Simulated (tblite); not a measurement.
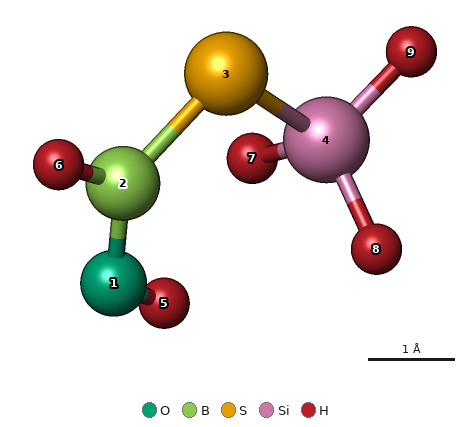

Fig. 1: The structure as given in the input (ball-and-stick view, seen at a tilt; atoms are numbered from 1 in the order of the input). Bond lengths as drawn: B–H 1.17 Å, B–O 1.33 Å, B–S 1.80 Å, H–O 0.96 Å, H–Si 1.45 to 1.46 Å and S–Si 2.15 Å.

**BSiH$_{5}$SO: geometry relaxation (part 1 of 2)**

- system: BSiH$_{5}$SO, SMILES OBS[SiH3]
- method: GFN1-xTB, R-SCC (tblite 0.8.0)

The geometry comes from this level: GFN2-xTB.

The input (calc.py)
```python
# GFN1-xTB geometry optimisation
import json
import numpy as np
from tblite.interface import Calculator
from tblite.interface import symbols_to_numbers
from scipy.optimize import minimize

symbols = list(map(str, np.loadtxt("start.xyz", skiprows=2, usecols=0, dtype=str, ndmin=1)))
numbers = np.array(symbols_to_numbers(symbols))
positions = np.loadtxt("start.xyz", skiprows=2, usecols=(1, 2, 3), ndmin=2) / 0.529177210903

xtb = Calculator("GFN1-xTB", numbers, positions, charge=0, uhf=0)
xtb.set("verbosity", 0)
xtb.set("accuracy", 0.01)
last, frames, energies, grads = [None], [], [], []

def fun(x):
    xtb.update(x.reshape(-1, 3))
    last[0] = xtb.singlepoint(last[0])
    return float(last[0].get('energy')), last[0].get('gradient').ravel()

def show(x):
    e, g = fun(x)
    frames.append(x.reshape(-1, 3).tolist())
    energies.append(e)
    grads.append(g.reshape(-1, 3).tolist())
    print(f"{len(energies) - 1:4d} {e:16.9f} {np.abs(g).max():12.3e} {np.linalg.norm(g):12.3e}")

print("step      energy/Eh       max grad     grad norm")
show(positions.ravel())
opt = minimize(fun, positions.ravel(), jac=True, method="BFGS", callback=show, options={"gtol": 3e-05, "maxiter": 500})
print("converged:", opt.success, "-", opt.message)
fun(opt.x)
sp = last[0]
final = opt.x.reshape(-1, 3)
print("final geometry (angstrom)")
for s, p in zip(symbols, final * 0.529177210903):
    print(f"{s:<2} {p[0]:12.6f} {p[1]:12.6f} {p[2]:12.6f}")
print(f"total energy: {sp.get('energy') * 27.211386:.8f} eV")
eps = np.atleast_2d(sp.get("orbital-energies")) * 27.211386
occ = np.atleast_2d(sp.get("orbital-occupations"))
filled = occ.sum(axis=0) if eps.shape[0] == 1 else occ[0]
homo = np.nonzero(filled > 0.5)[0].max()
print("  MO   occupation   energy/eV")
for i in range(max(0, homo - 4), min(eps.shape[1], homo + 5)):
    print(f"{i + 1:4d} {filled[i]:10.4f} {eps[0, i]:12.4f}")
mu = sp.get("dipole") * 2.541746
print(f"dipole: {np.linalg.norm(mu):.4f} D, components " + " ".join(f"{c:.4f}" for c in mu))
q = sp.get("charges")
print("Charges:", " ".join(f"{s}{i + 1}={c:+.4f}" for i, (s, c) in enumerate(zip(symbols, q))))
out = {k: np.asarray(sp.get(k)).tolist() for k in ("energy", "gradient", "charges", "dipole", "orbital-energies", "orbital-occupations")}
out.update(symbols=symbols, positions=(positions * 0.529177210903).tolist(), final=final.tolist(), frames=frames, step_energies=energies, grads=grads, success=bool(opt.success))
json.dump(out, open("results.json", "w"))
```

File start.xyz
```
9

O      0.300250     0.743270    -1.717590
B      1.032920     1.151350    -0.690370
S      0.888290     0.561260     1.008730
Si    -0.683750    -0.905480     0.979350
H     -0.380240     0.078000    -1.601860
H      1.844160     1.964410    -0.902570
H     -0.291570    -2.011610     0.105860
H     -1.901560    -0.290460     0.448280
H     -0.808510    -1.290730     2.370160
```

Run as:
```bash
python calc.py
```

What the program printed
```
step      energy/Eh       max grad     grad norm
   0    -14.463663413    2.159e-02    4.807e-02
   1    -14.465441169    1.373e-02    2.876e-02
   2    -14.466515976    5.200e-03    1.238e-02
   3    -14.466632914    4.526e-03    9.347e-03
   4    -14.466817080    2.929e-03    6.581e-03
   5    -14.466963132    3.044e-03    7.284e-03
   6    -14.467016068    2.507e-03    6.408e-03
   7    -14.467088685    2.403e-03    4.641e-03
   8    -14.467126098    1.684e-03    4.229e-03
   9    -14.467152851    1.620e-03    3.503e-03
  10    -14.467167444    8.800e-04    2.372e-03
  11    -14.467175209    7.591e-04    2.022e-03
  12    -14.467183433    1.013e-03    2.450e-03
  13    -14.467196155    1.442e-03    3.135e-03
  14    -14.467212792    1.774e-03    3.290e-03
  15    -14.467226133    1.799e-03    2.544e-03
  16    -14.467234726    1.259e-03    1.798e-03
  17    -14.467239786    7.932e-04    1.614e-03
  18    -14.467243763    8.270e-04    1.586e-03
  19    -14.467248045    6.769e-04    1.649e-03
  20    -14.467253957    1.261e-03    2.017e-03
  21    -14.467263100    1.831e-03    2.664e-03
  22    -14.467275973    1.901e-03    3.071e-03
  23    -14.467288203    1.326e-03    2.591e-03
  24    -14.467296220    1.146e-03    1.855e-03
  25    -14.467301936    1.220e-03    1.907e-03
  26    -14.467310055    1.655e-03    2.668e-03
  27    -14.467323532    2.256e-03    3.645e-03
  28    -14.467345673    2.568e-03    4.436e-03
  29    -14.467377930    2.240e-03    4.415e-03
  30    -14.467399542    1.381e-03    2.892e-03
  31    -14.467408223    7.535e-04    1.600e-03
  32    -14.467412380    7.719e-04    1.589e-03
  33    -14.467417672    1.219e-03    2.080e-03
  34    -14.467426270    1.535e-03    2.628e-03
  35    -14.467439652    1.835e-03    2.926e-03
  36    -14.467454792    1.558e-03    2.574e-03
  37    -14.467463274    8.877e-04    1.862e-03
  38    -14.467468816    9.746e-04    1.471e-03
  39    -14.467472160    7.595e-04    1.404e-03
  40    -14.467475590    9.243e-04    1.263e-03
  41    -14.467478345    7.444e-04    9.493e-04
  42    -14.467479746    3.478e-04    5.930e-04
  43    -14.467480203    1.575e-04    3.948e-04
  44    -14.467480422    1.620e-04    3.374e-04
  45    -14.467480665    1.686e-04    3.593e-04
  46    -14.467480948    2.108e-04    3.797e-04
  47    -14.467481165    1.593e-04    2.777e-04
  48    -14.467481246    6.468e-05    1.193e-04
  49    -14.467481262    3.155e-05    5.766e-05
  50    -14.467481267    2.554e-05    5.117e-05
converged: True - Optimization terminated successfully.
final geometry (angstrom)
O      0.368017     0.830197    -1.813903
B      1.072187     1.195587    -0.728378
S      0.810350     0.521992     0.935707
Si    -0.684286    -0.910955     1.007353
H     -0.325627     0.170065    -1.727243
H      1.913056     2.009094    -0.870456
H     -0.397003    -2.104249     0.225924
H     -1.986346    -0.435484     0.563941
H     -0.770359    -1.276237     2.407045
total energy: -393.68021720 eV
  MO   occupation   energy/eV
   8     2.0000     -12.8898
   9     2.0000     -12.8064
  10     2.0000     -12.3300
  11     2.0000     -12.1558
  12     2.0000     -11.9502
  13     0.0000      -6.3258
  14     0.0000      -5.4404
  15     0.0000      -5.1043
  16     0.0000      -4.1440
dipole: 1.4801 D, components -1.0914 -0.8994 -0.4367
Charges: O1=-0.5360 B2=+0.4458 S3=-0.1928 Si4=+0.2332 H5=+0.3591 H6=-0.0739 H7=-0.0827 H8=-0.0838 H9=-0.0690
```

Trajectory as extended XYZ (Å, eV, eV/Å), 24 of the 51 frames kept, from step=0 to step=50
```
9
Properties=species:S:1:pos:R:3:forces:R:3 step=0 energy=-393.57633
O     0.3003    0.7433   -1.7176   -0.4399  -0.2138  -0.7411
B     1.0329    1.1514   -0.6904    0.4515   0.2636   0.5561
S     0.8883    0.5613    1.0087   -0.9796  -0.9704   0.2043
Si   -0.6837   -0.9055    0.9794    1.1103   1.0922  -0.1621
H    -0.3802    0.0780   -1.6019   -0.1077  -0.1060   0.0343
H     1.8442    1.9644   -0.9026    0.2344   0.2485  -0.0987
H    -0.2916   -2.0116    0.1059   -0.2043   0.0266   0.1909
H    -1.9016   -0.2905    0.4483    0.0493  -0.2449   0.1332
H    -0.8085   -1.2907    2.3702   -0.1139  -0.0958  -0.1167
9
Properties=species:S:1:pos:R:3:forces:R:3 step=2 energy=-393.65395
O     0.2951    0.7423   -1.7319    0.0328  -0.0251   0.2010
B     1.0397    1.1551   -0.6818   -0.1167  -0.0577  -0.2172
S     0.8614    0.5346    1.0144    0.1304   0.1287  -0.0087
Si   -0.6529   -0.8750    0.9744   -0.0781  -0.0591  -0.0471
H    -0.3857    0.0726   -1.6003    0.0588   0.0602  -0.0073
H     1.8522    1.9728   -0.9053    0.0940   0.0854   0.0174
H    -0.2988   -2.0099    0.1130   -0.1766   0.0932   0.1998
H    -1.8991   -0.2991    0.4532    0.1087  -0.2172   0.1296
H    -0.8121   -1.2934    2.3645   -0.0532  -0.0084  -0.2674
9
Properties=species:S:1:pos:R:3:forces:R:3 step=4 energy=-393.66215
O     0.2951    0.7412   -1.7282    0.0031   0.0080  -0.0273
B     1.0382    1.1547   -0.6866    0.0827   0.0687   0.0142
S     0.8634    0.5367    1.0144    0.0878   0.0965  -0.0399
Si   -0.6523   -0.8738    0.9726    0.0228   0.0255  -0.0048
H    -0.3846    0.0737   -1.6003   -0.0286  -0.0279   0.0164
H     1.8556    1.9759   -0.9050    0.0105   0.0080   0.0116
H    -0.3055   -2.0070    0.1202   -0.1252  -0.0038   0.1076
H    -1.8956   -0.3073    0.4579    0.0016  -0.1439   0.0728
H    -0.8143   -1.2941    2.3550   -0.0547  -0.0311  -0.1506
9
Properties=species:S:1:pos:R:3:forces:R:3 step=7 energy=-393.66954
O     0.2953    0.7409   -1.7276    0.0196   0.0164  -0.0033
B     1.0438    1.1602   -0.6902    0.0073   0.0126  -0.0154
S     0.8710    0.5451    1.0112    0.0464   0.0488  -0.0128
Si   -0.6444   -0.8653    0.9698    0.0571   0.0554  -0.0015
H    -0.3856    0.0727   -1.5983    0.0319   0.0250   0.0252
H     1.8612    1.9812   -0.9045    0.0054   0.0112  -0.0288
H    -0.3240   -2.0071    0.1366   -0.0141  -0.1167  -0.0357
H    -1.8948   -0.3288    0.4690   -0.1236  -0.0027  -0.0148
H    -0.8224   -1.2989    2.3341   -0.0301  -0.0500   0.0870
9
Properties=species:S:1:pos:R:3:forces:R:3 step=9 energy=-393.67128
O     0.2964    0.7419   -1.7285    0.0273   0.0112   0.0450
B     1.0468    1.1631   -0.6910   -0.0540  -0.0257  -0.0833
S     0.8763    0.5509    1.0092   -0.0049  -0.0093   0.0242
Si   -0.6399   -0.8607    0.9693   -0.0197  -0.0150  -0.0150
H    -0.3847    0.0733   -1.5963    0.0576   0.0498   0.0202
H     1.8624    1.9827   -0.9058    0.0377   0.0451  -0.0448
H    -0.3298   -2.0136    0.1390   -0.0038  -0.0372  -0.0027
H    -1.9014   -0.3347    0.4712   -0.0377  -0.0035   0.0042
H    -0.8262   -1.3029    2.3329   -0.0025  -0.0154   0.0522
9
Properties=species:S:1:pos:R:3:forces:R:3 step=11 energy=-393.67189
O     0.2976    0.7428   -1.7282    0.0134   0.0165  -0.0210
B     1.0468    1.1638   -0.6931    0.0212   0.0217  -0.0023
S     0.8776    0.5523    1.0092   -0.0335  -0.0287  -0.0025
Si   -0.6394   -0.8602    0.9690   -0.0390  -0.0383   0.0065
H    -0.3825    0.0751   -1.5948    0.0170   0.0117   0.0204
H     1.8637    1.9844   -0.9080    0.0147   0.0218  -0.0368
H    -0.3312   -2.0173    0.1391   -0.0086   0.0041   0.0199
H    -1.9052   -0.3361    0.4717    0.0066  -0.0145   0.0168
H    -0.8273   -1.3047    2.3352    0.0081   0.0057  -0.0010
9
Properties=species:S:1:pos:R:3:forces:R:3 step=13 energy=-393.67246
O     0.2997    0.7447   -1.7292    0.0051   0.0187  -0.0534
B     1.0481    1.1658   -0.6955    0.0741   0.0498   0.0702
S     0.8761    0.5512    1.0090   -0.0400  -0.0190  -0.0601
Si   -0.6416   -0.8622    0.9690   -0.0175  -0.0230   0.0293
H    -0.3792    0.0776   -1.5920   -0.0130  -0.0147   0.0131
H     1.8661    1.9876   -0.9126   -0.0165  -0.0138  -0.0108
H    -0.3333   -2.0202    0.1408   -0.0089   0.0040   0.0167
H    -1.9080   -0.3386    0.4734    0.0061  -0.0143   0.0141
H    -0.8277   -1.3058    2.3369    0.0106   0.0123  -0.0192
9
Properties=species:S:1:pos:R:3:forces:R:3 step=15 energy=-393.67328
O     0.3040    0.7491   -1.7321    0.0071   0.0099  -0.0055
B     1.0529    1.1711   -0.6976    0.0357   0.0182   0.0444
S     0.8719    0.5489    1.0053   -0.0285   0.0009  -0.0925
Si   -0.6458   -0.8663    0.9703    0.0125   0.0064   0.0230
H    -0.3736    0.0818   -1.5865   -0.0054  -0.0026  -0.0087
H     1.8701    1.9931   -0.9211   -0.0226  -0.0304   0.0327
H    -0.3383   -2.0254    0.1454   -0.0043  -0.0087   0.0030
H    -1.9129   -0.3447    0.4778   -0.0083  -0.0072   0.0057
H    -0.8283   -1.3075    2.3385    0.0140   0.0134  -0.0020
9
Properties=species:S:1:pos:R:3:forces:R:3 step=17 energy=-393.67365
O     0.3062    0.7513   -1.7331    0.0068   0.0039   0.0172
B     1.0558    1.1736   -0.6974   -0.0251  -0.0177  -0.0327
S     0.8692    0.5481    1.0004   -0.0084   0.0023  -0.0282
Si   -0.6472   -0.8679    0.9715    0.0036   0.0045  -0.0081
H    -0.3713    0.0836   -1.5846    0.0127   0.0162  -0.0169
H     1.8711    1.9944   -0.9232    0.0080  -0.0041   0.0408
H    -0.3406   -2.0279    0.1475   -0.0038  -0.0098   0.0027
H    -1.9152   -0.3476    0.4799   -0.0101  -0.0070   0.0058
H    -0.8280   -1.3076    2.3391    0.0163   0.0118   0.0196
9
Properties=species:S:1:pos:R:3:forces:R:3 step=20 energy=-393.67404
O     0.3083    0.7537   -1.7344   -0.0119   0.0065  -0.0648
B     1.0566    1.1746   -0.6997    0.0013   0.0048  -0.0120
S     0.8656    0.5472    0.9935    0.0097  -0.0041   0.0530
Si   -0.6486   -0.8694    0.9720   -0.0158  -0.0144  -0.0043
H    -0.3685    0.0865   -1.5852   -0.0099  -0.0044  -0.0171
H     1.8726    1.9946   -0.9198    0.0231   0.0131   0.0251
H    -0.3426   -2.0310    0.1493   -0.0080  -0.0058   0.0083
H    -1.9183   -0.3504    0.4822   -0.0069  -0.0123   0.0085
H    -0.8252   -1.3059    2.3422    0.0185   0.0165   0.0033
9
Properties=species:S:1:pos:R:3:forces:R:3 step=22 energy=-393.67463
O     0.3119    0.7593   -1.7416   -0.0134   0.0112  -0.0978
B     1.0580    1.1770   -0.7059    0.0428   0.0300   0.0588
S     0.8596    0.5452    0.9849    0.0123  -0.0055   0.0573
Si   -0.6526   -0.8733    0.9725   -0.0101  -0.0149   0.0288
H    -0.3633    0.0922   -1.5871   -0.0319  -0.0197  -0.0337
H     1.8782    1.9972   -0.9127    0.0033   0.0005  -0.0023
H    -0.3479   -2.0380    0.1542   -0.0093  -0.0081   0.0066
H    -1.9252   -0.3579    0.4878   -0.0106  -0.0130   0.0058
H    -0.8188   -1.3017    2.3480    0.0168   0.0195  -0.0235
9
Properties=species:S:1:pos:R:3:forces:R:3 step=24 energy=-393.67518
O     0.3151    0.7650   -1.7512    0.0153   0.0099   0.0014
B     1.0599    1.1797   -0.7107    0.0119   0.0069   0.0476
S     0.8546    0.5433    0.9790    0.0027  -0.0047   0.0146
Si   -0.6563   -0.8772    0.9737    0.0046   0.0009   0.0241
H    -0.3594    0.0973   -1.5912   -0.0092   0.0087  -0.0589
H     1.8840    1.9998   -0.9053   -0.0169  -0.0123  -0.0268
H    -0.3538   -2.0450    0.1595   -0.0070  -0.0086   0.0048
H    -1.9322   -0.3662    0.4938   -0.0108  -0.0102   0.0038
H    -0.8120   -1.2967    2.3523    0.0095   0.0095  -0.0106
```

Cost: the tblite run behind this (9 atoms in its input) took 2.5 s of wall time on one thread of Intel Xeon at 2.5 GHz (Skylake/Cascade Lake). The host was shared, so the time is rough.
